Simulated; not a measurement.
# ZrH2Cl3OF: molecular dynamics (part 1 of 3)

The run: molecular dynamics of ZrH2Cl3OF. Method and program: RHF/def2-SVP.

It belongs to a series of runs on one base structure; here: dynamics from the highest image of the converged band. Figures and captions count atoms from 1; the log counts them from 0 in places.

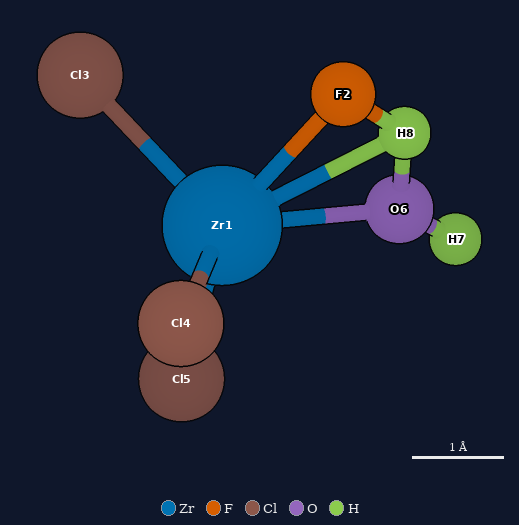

Figure 1. The starting structure (ball-and-stick view, seen at a tilt; atoms are numbered from 1 in the order of the input). Sticks mark near contacts. Bond lengths as drawn: Cl–Zr 2.36 to 2.37 Å, F–H 1.10 Å, F–Zr 2.20 Å, H–O 0.95 to 1.22 Å, H–Zr 2.28 Å and O–Zr 2.08 Å.

### The input
```yaml
crystal:
  periodic: [false, false, false]
  atoms:
    - { symbol: Zr, position_ang: [-0.363086, 0.050393, -0.210935] }
    - { symbol: F, position_ang: [-0.479192, 0.889953, 1.822739] }
    - { symbol: Cl, position_ang: [1.873334, -0.64215, 0.082747] }
    - { symbol: Cl, position_ang: [-0.57853, 2.180233, -1.204355] }
    - { symbol: Cl, position_ang: [-1.128156, -1.393491, -1.931703] }
    - { symbol: O, position_ang: [-1.827107, -0.640977, 1.095074] }
    - { symbol: H, position_ang: [-2.550986, -1.243205, 1.174864] }
    - { symbol: H, position_ang: [-1.31228, 0.169543, 1.854769] }
basis:
  gaussian: { orbitals: def2-SVP }
hamiltonian:
  xc: hf
md:
  timestep: 0.5
  n_steps: 200
  ensemble: nve
  temperature: 100.0
  initial_velocities: maxwell_boltzmann
  seed: 6735
```

Run on 2 threads of Arm Neoverse V1, 24 GiB of memory available, shared host.

Launched with:
```bash
dft run input.yaml --threads 2 --pin off --max-ram 3072MiB --backend cpu --events-out ev --progress --plain --runs-dir out
```

### The program's output
```
Engine: dft, aarch64-unknown-linux-gnu
Functional definition: HF
  exchange = exact_x
  correlation = 0
1254 factors; integrals over basis functions are off by at most 3.0e-4 eV
mean field evaluation 1: about -43540.2115 eV, gradient 4.4e1 eV
mean field evaluation 2: about -43540.3173 eV, gradient 4.4e1 eV
mean field evaluation 4: about -43544.7640 eV, gradient 2.5e0 eV
mean field evaluation 8: about -43544.8040 eV, gradient 8.0e-2 eV
mean field -43544.80408965 eV, -1600.2420345665 hartree, gradient 3.8e-5 eV, S^2 0.000000; 0 other end points of the search recorded, 0 dependent functions left out
the calculation of the forces begins
reference -43544.80408965 eV, -1600.2420345665 hartree; 41, 41 occupied and 82, 82 virtual orbitals, 1254 factors
md step     0: t =     0.00 fs  T =   100.0 K  F+E_penalty+E_count = -43544.80408965 eV  E_kin = 0.077556 eV  conserved = -43544.72653366 eV  (37 SCF iters)
these checks for a lower state are left out or cut short: starts, cluster_reference, orbital_swaps, neighbouring_geometries, increment
1254 factors; integrals over basis functions are off by at most 2.9e-4 eV
mean field evaluation 16: about -43544.8028 eV, gradient 1.3e-3 eV
mean field -43544.80280350 eV, -1600.2419873012 hartree, gradient 7.9e-6 eV, S^2 0.000000; 0 other end points of the search recorded, 0 dependent functions left out
the calculation of the forces begins
reference -43544.80280350 eV, -1600.2419873012 hartree; 41, 41 occupied and 82, 82 virtual orbitals, 1254 factors
md step     1: t =     0.50 fs  T =    98.4 K  F+E_penalty+E_count = -43544.80280350 eV  E_kin = 0.076304 eV  conserved = -43544.72649950 eV  (40 SCF iters)
[... from here on the SCF iterations and repeated set-up lines of each step are left out, up to the last step ...]
md step     2: t =     1.00 fs  T =    94.3 K  F+E_penalty+E_count = -43544.79956291 eV  E_kin = 0.073166 eV  conserved = -43544.72639700 eV  (39 SCF iters)
md step     3: t =     1.50 fs  T =    89.8 K  F+E_penalty+E_count = -43544.79596875 eV  E_kin = 0.069678 eV  conserved = -43544.72629123 eV  (40 SCF iters)
md step     4: t =     2.00 fs  T =    86.9 K  F+E_penalty+E_count = -43544.79365457 eV  E_kin = 0.067399 eV  conserved = -43544.72625522 eV  (39 SCF iters)
md step     5: t =     2.50 fs  T =    86.2 K  F+E_penalty+E_count = -43544.79318866 eV  E_kin = 0.066875 eV  conserved = -43544.72631325 eV  (40 SCF iters)
md step     6: t =     3.00 fs  T =    86.8 K  F+E_penalty+E_count = -43544.79371143 eV  E_kin = 0.067291 eV  conserved = -43544.72642074 eV  (39 SCF iters)
md step     7: t =     3.50 fs  T =    86.5 K  F+E_penalty+E_count = -43544.79360101 eV  E_kin = 0.067100 eV  conserved = -43544.72650102 eV  (39 SCF iters)
md step     8: t =     4.00 fs  T =    84.0 K  F+E_penalty+E_count = -43544.79162971 eV  E_kin = 0.065127 eV  conserved = -43544.72650280 eV  (39 SCF iters)
md step     9: t =     4.50 fs  T =    79.1 K  F+E_penalty+E_count = -43544.78775900 eV  E_kin = 0.061330 eV  conserved = -43544.72642888 eV  (40 SCF iters)
md step    10: t =     5.00 fs  T =    73.2 K  F+E_penalty+E_count = -43544.78311957 eV  E_kin = 0.056795 eV  conserved = -43544.72632437 eV  (40 SCF iters)
md step    11: t =     5.50 fs  T =    68.4 K  F+E_penalty+E_count = -43544.77932905 eV  E_kin = 0.053084 eV  conserved = -43544.72624522 eV  (39 SCF iters)
md step    12: t =     6.00 fs  T =    66.3 K  F+E_penalty+E_count = -43544.77762070 eV  E_kin = 0.051390 eV  conserved = -43544.72623037 eV  (39 SCF iters)
md step    13: t =     6.50 fs  T =    67.0 K  F+E_penalty+E_count = -43544.77822872 eV  E_kin = 0.051942 eV  conserved = -43544.72628682 eV  (39 SCF iters)
md step    14: t =     7.00 fs  T =    69.5 K  F+E_penalty+E_count = -43544.78028157 eV  E_kin = 0.053896 eV  conserved = -43544.72638591 eV  (39 SCF iters)
md step    15: t =     7.50 fs  T =    71.9 K  F+E_penalty+E_count = -43544.78224946 eV  E_kin = 0.055774 eV  conserved = -43544.72647530 eV  (39 SCF iters)
md step    16: t =     8.00 fs  T =    72.6 K  F+E_penalty+E_count = -43544.78276901 eV  E_kin = 0.056268 eV  conserved = -43544.72650130 eV  (40 SCF iters)
md step    17: t =     8.50 fs  T =    70.9 K  F+E_penalty+E_count = -43544.78146662 eV  E_kin = 0.055025 eV  conserved = -43544.72644175 eV  (39 SCF iters)
md step    18: t =     9.00 fs  T =    68.3 K  F+E_penalty+E_count = -43544.77927764 eV  E_kin = 0.052949 eV  conserved = -43544.72632862 eV  (61 SCF iters)
md step    19: t =     9.50 fs  T =    66.7 K  F+E_penalty+E_count = -43544.77793806 eV  E_kin = 0.051703 eV  conserved = -43544.72623550 eV  (39 SCF iters)
md step    20: t =    10.00 fs  T =    67.9 K  F+E_penalty+E_count = -43544.77886603 eV  E_kin = 0.052640 eV  conserved = -43544.72622614 eV  (39 SCF iters)
md step    21: t =    10.50 fs  T =    72.1 K  F+E_penalty+E_count = -43544.78220696 eV  E_kin = 0.055904 eV  conserved = -43544.72630331 eV  (39 SCF iters)
md step    22: t =    11.00 fs  T =    77.9 K  F+E_penalty+E_count = -43544.78679138 eV  E_kin = 0.060384 eV  conserved = -43544.72640718 eV  (39 SCF iters)
md step    23: t =    11.50 fs  T =    83.2 K  F+E_penalty+E_count = -43544.79102955 eV  E_kin = 0.064565 eV  conserved = -43544.72646459 eV  (40 SCF iters)
md step    24: t =    12.00 fs  T =    87.1 K  F+E_penalty+E_count = -43544.79402225 eV  E_kin = 0.067581 eV  conserved = -43544.72644146 eV  (39 SCF iters)
md step    25: t =    12.50 fs  T =    89.9 K  F+E_penalty+E_count = -43544.79610029 eV  E_kin = 0.069743 eV  conserved = -43544.72635752 eV  (39 SCF iters)
md step    26: t =    13.00 fs  T =    93.2 K  F+E_penalty+E_count = -43544.79854446 eV  E_kin = 0.072279 eV  conserved = -43544.72626497 eV  (39 SCF iters)
md step    27: t =    13.50 fs  T =    98.7 K  F+E_penalty+E_count = -43544.80278762 eV  E_kin = 0.076572 eV  conserved = -43544.72621607 eV  (39 SCF iters)
md step    28: t =    14.00 fs  T =   107.5 K  F+E_penalty+E_count = -43544.80959679 eV  E_kin = 0.083358 eV  conserved = -43544.72623897 eV  (40 SCF iters)
md step    29: t =    14.50 fs  T =   119.0 K  F+E_penalty+E_count = -43544.81862638 eV  E_kin = 0.092299 eV  conserved = -43544.72632689 eV  (39 SCF iters)
md step    30: t =    15.00 fs  T =   131.6 K  F+E_penalty+E_count = -43544.82852464 eV  E_kin = 0.102085 eV  conserved = -43544.72644009 eV  (39 SCF iters)
md step    31: t =    15.50 fs  T =   143.2 K  F+E_penalty+E_count = -43544.83756292 eV  E_kin = 0.111043 eV  conserved = -43544.72652004 eV  (39 SCF iters)
md step    32: t =    16.00 fs  T =   152.2 K  F+E_penalty+E_count = -43544.84454484 eV  E_kin = 0.118027 eV  conserved = -43544.72651777 eV  (40 SCF iters)
md step    33: t =    16.50 fs  T =   158.8 K  F+E_penalty+E_count = -43544.84954705 eV  E_kin = 0.123120 eV  conserved = -43544.72642686 eV  (39 SCF iters)
md step    34: t =    17.00 fs  T =   164.6 K  F+E_penalty+E_count = -43544.85399115 eV  E_kin = 0.127692 eV  conserved = -43544.72629882 eV  (40 SCF iters)
md step    35: t =    17.50 fs  T =   172.3 K  F+E_penalty+E_count = -43544.85984060 eV  E_kin = 0.133623 eV  conserved = -43544.72621746 eV  (39 SCF iters)
md step    36: t =    18.00 fs  T =   183.2 K  F+E_penalty+E_count = -43544.86833314 eV  E_kin = 0.142093 eV  conserved = -43544.72623966 eV  (39 SCF iters)
md step    37: t =    18.50 fs  T =   197.0 K  F+E_penalty+E_count = -43544.87913034 eV  E_kin = 0.152779 eV  conserved = -43544.72635104 eV  (39 SCF iters)
md step    38: t =    19.00 fs  T =   211.5 K  F+E_penalty+E_count = -43544.89053235 eV  E_kin = 0.164054 eV  conserved = -43544.72647867 eV  (39 SCF iters)
md step    39: t =    19.50 fs  T =   224.4 K  F+E_penalty+E_count = -43544.90057349 eV  E_kin = 0.174026 eV  conserved = -43544.72654736 eV  (39 SCF iters)
md step    40: t =    20.00 fs  T =   234.2 K  F+E_penalty+E_count = -43544.90817166 eV  E_kin = 0.181644 eV  conserved = -43544.72652726 eV  (39 SCF iters)
md step    41: t =    20.50 fs  T =   241.3 K  F+E_penalty+E_count = -43544.91360703 eV  E_kin = 0.187166 eV  conserved = -43544.72644144 eV  (39 SCF iters)
md step    42: t =    21.00 fs  T =   247.4 K  F+E_penalty+E_count = -43544.91818912 eV  E_kin = 0.191847 eV  conserved = -43544.72634182 eV  (40 SCF iters)
md step    43: t =    21.50 fs  T =   254.2 K  F+E_penalty+E_count = -43544.92345715 eV  E_kin = 0.197178 eV  conserved = -43544.72627906 eV  (40 SCF iters)
md step    44: t =    22.00 fs  T =   263.2 K  F+E_penalty+E_count = -43544.93038359 eV  E_kin = 0.204102 eV  conserved = -43544.72628119 eV  (39 SCF iters)
md step    45: t =    22.50 fs  T =   274.1 K  F+E_penalty+E_count = -43544.93893047 eV  E_kin = 0.212586 eV  conserved = -43544.72634411 eV  (40 SCF iters)
md step    46: t =    23.00 fs  T =   285.8 K  F+E_penalty+E_count = -43544.94811573 eV  E_kin = 0.221682 eV  conserved = -43544.72643367 eV  (39 SCF iters)
md step    47: t =    23.50 fs  T =   296.6 K  F+E_penalty+E_count = -43544.95655484 eV  E_kin = 0.230055 eV  conserved = -43544.72649980 eV  (39 SCF iters)
md step    48: t =    24.00 fs  T =   305.3 K  F+E_penalty+E_count = -43544.96324212 eV  E_kin = 0.236740 eV  conserved = -43544.72650234 eV  (39 SCF iters)
md step    49: t =    24.50 fs  T =   311.7 K  F+E_penalty+E_count = -43544.96816009 eV  E_kin = 0.241721 eV  conserved = -43544.72643927 eV  (40 SCF iters)
md step    50: t =    25.00 fs  T =   317.1 K  F+E_penalty+E_count = -43544.97229572 eV  E_kin = 0.245941 eV  conserved = -43544.72635444 eV  (62 SCF iters)
md step    51: t =    25.50 fs  T =   323.2 K  F+E_penalty+E_count = -43544.97696410 eV  E_kin = 0.250655 eV  conserved = -43544.72630953 eV  (40 SCF iters)
md step    52: t =    26.00 fs  T =   330.8 K  F+E_penalty+E_count = -43544.98287924 eV  E_kin = 0.256545 eV  conserved = -43544.72633474 eV  (39 SCF iters)
md step    53: t =    26.50 fs  T =   339.5 K  F+E_penalty+E_count = -43544.98969680 eV  E_kin = 0.263292 eV  conserved = -43544.72640442 eV  (40 SCF iters)
md step    54: t =    27.00 fs  T =   348.0 K  F+E_penalty+E_count = -43544.99638172 eV  E_kin = 0.269919 eV  conserved = -43544.72646309 eV  (40 SCF iters)
md step    55: t =    27.50 fs  T =   355.3 K  F+E_penalty+E_count = -43545.00203178 eV  E_kin = 0.275559 eV  conserved = -43544.72647305 eV  (40 SCF iters)
md step    56: t =    28.00 fs  T =   361.1 K  F+E_penalty+E_count = -43545.00646374 eV  E_kin = 0.280027 eV  conserved = -43544.72643674 eV  (40 SCF iters)
md step    57: t =    28.50 fs  T =   366.0 K  F+E_penalty+E_count = -43545.01020604 eV  E_kin = 0.283822 eV  conserved = -43544.72638364 eV  (40 SCF iters)
md step    58: t =    29.00 fs  T =   371.0 K  F+E_penalty+E_count = -43545.01406362 eV  E_kin = 0.287718 eV  conserved = -43544.72634565 eV  (40 SCF iters)
md step    59: t =    29.50 fs  T =   376.9 K  F+E_penalty+E_count = -43545.01862396 eV  E_kin = 0.292283 eV  conserved = -43544.72634096 eV  (40 SCF iters)
md step    60: t =    30.00 fs  T =   383.7 K  F+E_penalty+E_count = -43545.02395739 eV  E_kin = 0.297586 eV  conserved = -43544.72637180 eV  (40 SCF iters)
md step    61: t =    30.50 fs  T =   390.9 K  F+E_penalty+E_count = -43545.02958022 eV  E_kin = 0.303156 eV  conserved = -43544.72642439 eV  (40 SCF iters)
md step    62: t =    31.00 fs  T =   397.4 K  F+E_penalty+E_count = -43545.03467641 eV  E_kin = 0.308204 eV  conserved = -43544.72647211 eV  (39 SCF iters)
md step    63: t =    31.50 fs  T =   402.3 K  F+E_penalty+E_count = -43545.03852320 eV  E_kin = 0.312039 eV  conserved = -43544.72648422 eV  (39 SCF iters)
md step    64: t =    32.00 fs  T =   405.5 K  F+E_penalty+E_count = -43545.04096309 eV  E_kin = 0.314518 eV  conserved = -43544.72644486 eV  (39 SCF iters)
md step    65: t =    32.50 fs  T =   407.8 K  F+E_penalty+E_count = -43545.04262639 eV  E_kin = 0.316254 eV  conserved = -43544.72637238 eV  (40 SCF iters)
md step    66: t =    33.00 fs  T =   410.4 K  F+E_penalty+E_count = -43545.04462812 eV  E_kin = 0.318311 eV  conserved = -43544.72631755 eV  (40 SCF iters)
md step    67: t =    33.50 fs  T =   414.5 K  F+E_penalty+E_count = -43545.04779624 eV  E_kin = 0.321468 eV  conserved = -43544.72632823 eV  (40 SCF iters)
md step    68: t =    34.00 fs  T =   419.8 K  F+E_penalty+E_count = -43545.05196694 eV  E_kin = 0.325562 eV  conserved = -43544.72640455 eV  (40 SCF iters)
md step    69: t =    34.50 fs  T =   424.9 K  F+E_penalty+E_count = -43545.05599259 eV  E_kin = 0.329501 eV  conserved = -43544.72649184 eV  (39 SCF iters)
md step    70: t =    35.00 fs  T =   428.1 K  F+E_penalty+E_count = -43545.05855258 eV  E_kin = 0.332027 eV  conserved = -43544.72652592 eV  (40 SCF iters)
md step    71: t =    35.50 fs  T =   428.9 K  F+E_penalty+E_count = -43545.05910999 eV  E_kin = 0.332623 eV  conserved = -43544.72648680 eV  (39 SCF iters)
md step    72: t =    36.00 fs  T =   427.8 K  F+E_penalty+E_count = -43545.05822653 eV  E_kin = 0.331817 eV  conserved = -43544.72640926 eV  (39 SCF iters)
md step    73: t =    36.50 fs  T =   426.4 K  F+E_penalty+E_count = -43545.05706406 eV  E_kin = 0.330717 eV  conserved = -43544.72634740 eV  (40 SCF iters)
md step    74: t =    37.00 fs  T =   425.8 K  F+E_penalty+E_count = -43545.05657888 eV  E_kin = 0.330246 eV  conserved = -43544.72633305 eV  (40 SCF iters)
md step    75: t =    37.50 fs  T =   426.3 K  F+E_penalty+E_count = -43545.05701731 eV  E_kin = 0.330653 eV  conserved = -43544.72636464 eV  (40 SCF iters)
md step    76: t =    38.00 fs  T =   427.4 K  F+E_penalty+E_count = -43545.05791338 eV  E_kin = 0.331493 eV  conserved = -43544.72642038 eV  (39 SCF iters)
md step    77: t =    38.50 fs  T =   428.0 K  F+E_penalty+E_count = -43545.05841394 eV  E_kin = 0.331939 eV  conserved = -43544.72647445 eV  (40 SCF iters)
md step    78: t =    39.00 fs  T =   427.0 K  F+E_penalty+E_count = -43545.05769391 eV  E_kin = 0.331192 eV  conserved = -43544.72650235 eV  (39 SCF iters)
md step    79: t =    39.50 fs  T =   424.0 K  F+E_penalty+E_count = -43545.05534676 eV  E_kin = 0.328860 eV  conserved = -43544.72648630 eV  (40 SCF iters)
md step    80: t =    40.00 fs  T =   419.3 K  F+E_penalty+E_count = -43545.05165640 eV  E_kin = 0.325230 eV  conserved = -43544.72642627 eV  (40 SCF iters)
md step    81: t =    40.50 fs  T =   414.2 K  F+E_penalty+E_count = -43545.04757354 eV  E_kin = 0.321222 eV  conserved = -43544.72635148 eV  (39 SCF iters)
md step    82: t =    41.00 fs  T =   409.9 K  F+E_penalty+E_count = -43545.04424104 eV  E_kin = 0.317928 eV  conserved = -43544.72631270 eV  (62 SCF iters)
md step    83: t =    41.50 fs  T =   407.3 K  F+E_penalty+E_count = -43545.04222544 eV  E_kin = 0.315880 eV  conserved = -43544.72634530 eV  (39 SCF iters)
md step    84: t =    42.00 fs  T =   405.6 K  F+E_penalty+E_count = -43545.04101443 eV  E_kin = 0.314584 eV  conserved = -43544.72643047 eV  (39 SCF iters)
md step    85: t =    42.50 fs  T =   403.3 K  F+E_penalty+E_count = -43545.03931069 eV  E_kin = 0.312807 eV  conserved = -43544.72650404 eV  (39 SCF iters)
md step    86: t =    43.00 fs  T =   399.0 K  F+E_penalty+E_count = -43545.03598709 eV  E_kin = 0.309476 eV  conserved = -43544.72651069 eV  (40 SCF iters)
md step    87: t =    43.50 fs  T =   392.6 K  F+E_penalty+E_count = -43545.03091290 eV  E_kin = 0.304462 eV  conserved = -43544.72645075 eV  (40 SCF iters)
md step    88: t =    44.00 fs  T =   385.0 K  F+E_penalty+E_count = -43545.02496773 eV  E_kin = 0.298595 eV  conserved = -43544.72637249 eV  (40 SCF iters)
md step    89: t =    44.50 fs  T =   377.8 K  F+E_penalty+E_count = -43545.01933823 eV  E_kin = 0.293013 eV  conserved = -43544.72632567 eV  (39 SCF iters)
```
